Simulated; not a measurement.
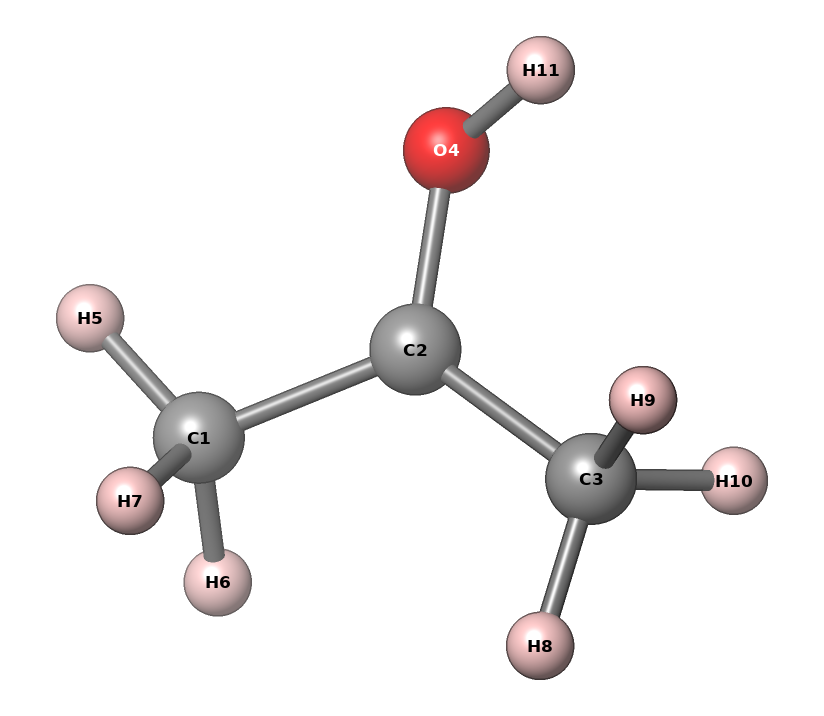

(Drawn from a calculation with the program.)

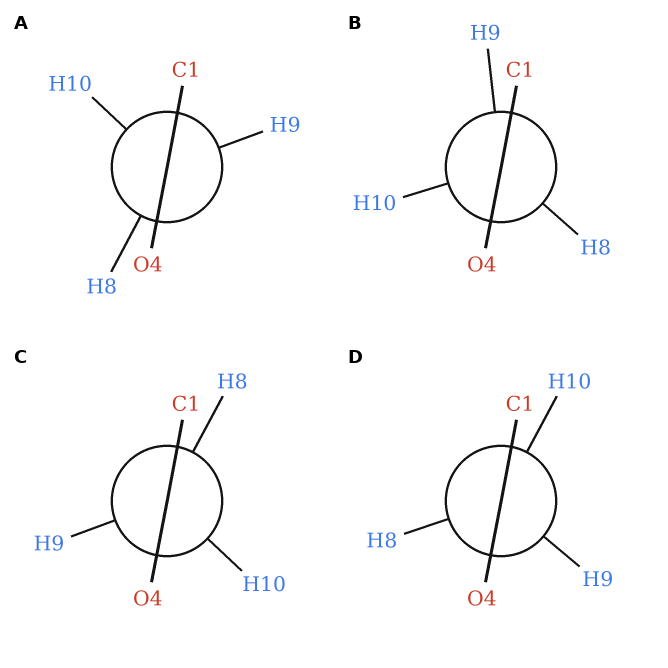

Atoms fade into the background with distance from the viewer. Bonds that would overlap in a projection are set slightly apart. The species has charge +1 and is a spin singlet. Geometry: moved along internal coordinates away from the minimum.

### Which Newman projection shows the view along C2–C3, with C2 in front?

C. The torsion angle O4–C2–C3–H8 is 180°, antiperiplanar (anti).

The PBE-D4/def2-TZVPP run behind this (11 atoms in its input) needed 1.6 s of wall time on 4 threads (processor not recorded). The program was a development build.
